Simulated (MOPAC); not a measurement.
# C3H6BFSi: property calculation

The run: property calculation of C3H6BFSi. Method and program: PM6-D3H4X, closed shell, dispersion D3H4X, in an applied electric field, COSMO solvent (MOPAC 23.2.5).

The geometry: force field.

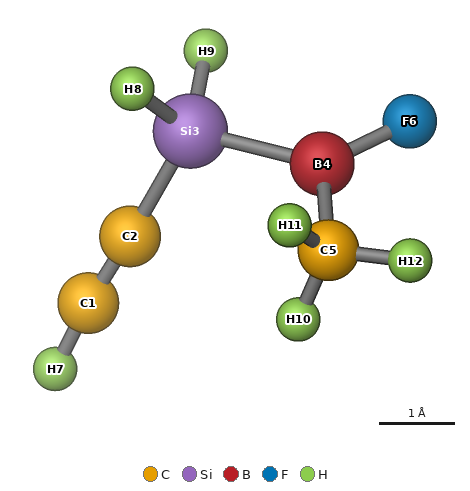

Fig. 1: The structure (ball-and-stick view, seen at a tilt; atoms are numbered from 1 in the order of the input). Bond lengths as drawn: B–C 1.59 Å, B–F 1.43 Å, B–Si 1.97 Å, C–C 1.16 Å, C–H 1.07 to 1.14 Å, C–Si 1.78 Å and H–Si 1.51 to 1.52 Å.

**The input (c3h6bfsi.mop)**
```
PL NSPA=32 SCFCRT=1D-5 FIELD=(0,0,1.5) AM1 DISP ITRY=90 ++
1SCF PI EPS=1.0 RSOLV=0.5 PM6-D3H4X THREADS=1 AUX(PRECISION=6)
job C3H6BFSi

C -2.357600 1 -1.568800 1 -0.557200 1
C -1.296100 1 -1.390600 1 -0.130200 1
Si 0.352700 1 -1.178100 1 0.518200 1
B 0.845400 1 0.723600 1 0.714600 1
C 0.736100 1 1.653700 1 -0.571400 1
F 1.089400 1 1.271700 1 2.017200 1
H -3.357300 1 -1.641000 1 -0.951200 1
H 1.393200 1 -1.769300 1 -0.398800 1
H 0.483900 1 -1.815400 1 1.888200 1
H -0.277900 1 1.640500 1 -0.979800 1
H 1.466100 1 1.310100 1 -1.279000 1
H 0.999000 1 2.708400 1 -0.236600 1
```

Machine: 1 thread of Arm Neoverse N1, 90 GiB of memory available, shared host.

Launched with:
```bash
mopac c3h6bfsi.mop
```

**Log**
```
MOPAC v23.2.5
AM1 CALCULATION RESULTS

 *  AM1        - The AM1 Hamiltonian to be used
 *  PM6-D3H4   - CORRECT DISPERSION AND HYDROGEN BOND TERMS USING THE D3H4 METHOD
 *  FIELD      - AN EXTERNAL ELECTRIC FIELD IS TO BE USED
 *  EPS=1.0    - USE COSMO IMPLICIT SOLVATION MODEL
 *  RSOLV=  0.500
 *  NSPA=   32
 *  1SCF       - DO 1 SCF AND THEN STOP
 *  THREADS=1  - MULTI-THREADING NOT USED
 *  SCFCRT     - DEFAULT SCF CRITERION REPLACED BY   0.100E-04
 *  ITRY=      - DO A MAXIMUM OF    90 ITERATIONS FOR SCF
 *  AUX        - OUTPUT AUXILIARY INFORMATION
 *  DISP       - PRINT DISPERSION AND HYDROGEN BOND ENERGIES
 *  PI         - BONDS MATRIX, SPLIT INTO SIGMA-PI-DELL COMPONENTS, TO BE PRINTED
 *  PL         - MONITOR CONVERGENCE IN DENSITY MATRIX

           ONLY ONE OF MNDO, MNDOD, AM1, PM3, RM1, PM6, PM7, PM8, AND INDO ALLOWED

          IMPOSSIBLE OPTION REQUESTED
 *
 *  Errors detected in keywords.  Job stopped here to avoid wasting time.
 *

 *                                                                            *
 *     Error and normal termination messages reported in this calculation     *
 *                                                                            *
 * IMPOSSIBLE OPTION REQUESTED                                                *
 * JOB ENDED NORMALLY                                                         *
 *                                                                            *

 TOTAL JOB TIME:             0.00 SECONDS

 == MOPAC DONE ==
```

**What the run reported**

| quantity | value |
| --- | --- |
| outcome | refused by the program |

**Diagnosis**

Some settings of this run were drawn to be unusual or wrong. The program refused the input: “IMPOSSIBLE OPTION REQUESTED”
